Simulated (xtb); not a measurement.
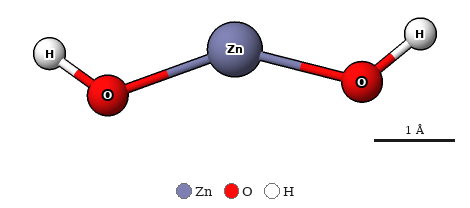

The input geometry (ball-and-stick view, seen at a tilt). Sticks mark near contacts. Bond lengths as drawn: H–O 0.95 to 0.96 Å and O–Zn 1.71 Å.

Single-point calculation, with input and output: ZnH₂O₂

- system: ZnH₂O₂ (Zn(OH)2), SMILES [OH][Zn][OH]
- method: GFN-FF, ALPB solvent hexane (xtb 6.7.1 later snapshot)

The geometry comes from this level: GFN2-xTB.

**The input (geom.xyz)**
```
5

Zn     0.15118     0.09336    -0.00767
O     -0.46970     0.24223     1.57529
H     -0.04726     0.75581     2.26059
O     -0.11055    -0.60509    -1.54206
H      0.47633    -0.48631    -2.28615
```

**File .CHRG**
```
0
```

**File .UHF**
```
0
```

Hardware: 1 thread of Arm Neoverse V2, 24 GiB of memory available, shared host.

Run as:
```bash
xtb geom.xyz --gfnff --alpb hexane > xtb.out
```

**What the program printed**
```
* xtb version 6.7.1
   ID    Z sym.   atoms
    1   30 Zn     1
    2    8 O      2, 4
    3    1 H      3, 5

           -------------------------------------------------
          |                Calculation Setup                |
           -------------------------------------------------

          program call               : xtb geom.xyz --gfnff --alpb hexane
          coordinate file            : geom.xyz
          omp threads                :                     1

          charge from .CHRG file: 0

          ==================== Thresholds ====================
          CN  :   150.00000
          rep :   500.00000
          disp:  2500.00000
          HB1 :   250.00000
          HB2 :   450.00000

          Pauling EN used:
          Z : 1  EN :  2.20
          Z : 8  EN :  3.44
          Z :30  EN :  1.65
          electric field strengths (au): 0.000

           -------------------------------------------------
          |           Force Field Initialization            |
           -------------------------------------------------

          distances ...
          ----------------------------------------
          generating topology and atomic info file ...
          pair mat ...
          computing topology distances matrix with Floyd-Warshall algo ...
          making topology EEQ charges ...
          #fragments for EEQ constrain: 1
          ----------------------------------------
          generating topology and atomic info file ...
          pair mat ...
          computing topology distances matrix with Floyd-Warshall algo ...
          making topology EEQ charges ...
          #fragments for EEQ constrain: 1
          rings ...
          # BATM   6
          # H in HB   2

  atom   neighbors  erfCN metchar sp-hybrid imet pi  qest     coordinates
    1  Zn      2    1.92   0.03         2    2    0   0.300    0.285689    0.176425   -0.014494
    2  O       2    1.92   0.00         3    0    0  -0.411   -0.887604    0.457748    2.976867
    3  H       1    0.98   0.01         0    0    0   0.261   -0.089308    1.428274    4.271896
    4  O       2    1.92   0.00         3    0    0  -0.411   -0.208909   -1.143454   -2.914071
    5  H       1    0.98   0.01         0    0    0   0.261    0.900133   -0.918993   -4.320197

          #atoms :   5
          #bonds :   4
          #angl  :   3
          #tors  :   2
          #nmol  :   1
          #optfrag :   1
           -------------------------------------------------
          |                   G F N - F F                   |
          |          A general generic force-field          |
          |                  Version 1.0.3                  |
           -------------------------------------------------
      * Solvation model:               ALPB
        Solvent                        hexane
        Parameter file                 internal GFN-FF/ALPB
        Dielectric constant                1.8800E+00
        Reference state                gsolv [1 M gas/solution]
        Free energy shift                  4.1595E-03 Eh       2.6101E+00 kcal/mol
        Temperature                        2.9815E+02 K
        Density                            6.6000E-01 kg/L
        Solvent mass                       8.6180E+01 g/mol
        Interaction kernel             P16
        Born radius scaling (c1)           1.4775E+00
        Born radii integrator          GBOBC
        Born offset                        0.0000E+00 a0       0.0000E+00 AA
        H-bond correction              false
        Ion screening                  false
        Surface tension                    1.0000E-05 Eh       1.5569E+01 dyn/cm
        Grid points                               230 per atom
          Number of HB bonds (bound hydrogen)     0
          Number of HB bonds (unbound hydrogen)   2
          Number of XB bonds                      0

 E+G (total)                   0 d,  0 h,  0 min,  0.000 sec
 distance/D3 list               ...        0 min,  0.000 sec (  0.791%)
 non bonded repulsion           ...        0 min,  0.000 sec (  2.522%)
 dCN                            ...        0 min,  0.000 sec (  5.241%)
 EEQ energy and q               ...        0 min,  0.000 sec (  5.536%)
 D3                             ...        0 min,  0.000 sec (  4.345%)
 EEQ gradient                   ...        0 min,  0.000 sec ( 17.167%)
 bonds                          ...        0 min,  0.000 sec (  5.266%)
 bend and torsion               ...        0 min,  0.000 sec (  6.056%)
 bonded ATM                     ...        0 min,  0.000 sec (  1.646%)
 HB/XB (incl list setup)        ...        0 min,  0.000 sec ( 19.282%)
 GBSA                           ...        0 min,  0.000 sec ( 41.604%)

         :::::::::::::::::::::::::::::::::::::::::::::::::::::
         ::                     SUMMARY                     ::
         :::::::::::::::::::::::::::::::::::::::::::::::::::::
         :: total energy              -0.480473608743 Eh    ::
         :: total w/o Gsolv           -0.478098626498 Eh    ::
         :: w/o Gsasa/hb/shift        -0.480564535475 Eh    ::
         :: gradient norm              0.037536307754 Eh/a0 ::
         ::.................................................::
         :: bond energy               -0.393700782250 Eh    ::
         :: angle energy               0.000473736117 Eh    ::
         :: torsion energy             0.000000002121 Eh    ::
         :: repulsion energy           0.039410335208 Eh    ::
         :: electrostat energy        -0.123340315839 Eh    ::
         :: dispersion energy         -0.000961195331 Eh    ::
         :: HB energy                  0.000000000000 Eh    ::
         :: XB energy                  0.000000000000 Eh    ::
         :: bonded atm energy          0.000019593476 Eh    ::
         :: external energy            0.000000000000 Eh    ::
         :: -> Gsolv                  -0.002374982245 Eh    ::
         ::    -> Gborn               -0.002465908977 Eh    ::
         ::    -> Gsasa               -0.004068561972 Eh    ::
         ::    -> Ghb                  0.000000000000 Eh    ::
         ::    -> Gshift               0.004159488704 Eh    ::
         :: add. restraining           0.000000000000 Eh    ::
         :: total charge               0.000000000000 e     ::
         :::::::::::::::::::::::::::::::::::::::::::::::::::::

           -------------------------------------------------
          |                Property Printout                |
           -------------------------------------------------

molecular dipole:
                 x           y           z       tot (Debye)
 q only:        0.879       0.550      -0.050       2.638

           -------------------------------------------------
          | TOTAL ENERGY               -0.480473608743 Eh   |
          | GRADIENT NORM               0.037536307754 Eh/α |
           -------------------------------------------------
########################################################################
[WARNING] Runtime exception occurred
-1- gfnff_setup: Could not read topology file.
########################################################################

------------------------------------------------------------------------
------------------------------------------------------------------------
 total:
 *  cpu-time:     0 d,  0 h,  0 min,  0.002 sec
 * ratio c/w:     1.000 speedup
 SCF:
 *  cpu-time:     0 d,  0 h,  0 min,  0.000 sec
 * ratio c/w:     1.000 speedup
```

**Standard error**
```
normal termination of xtb
```

**Results in brief**

- outcome: converged
- total energy: −0.480474 hartree
- dispersion energy: −0.000961 hartree
- solvation energy: −0.002375 hartree
- dipole moment: 2.64 D
- peak memory: 0.075 GiB
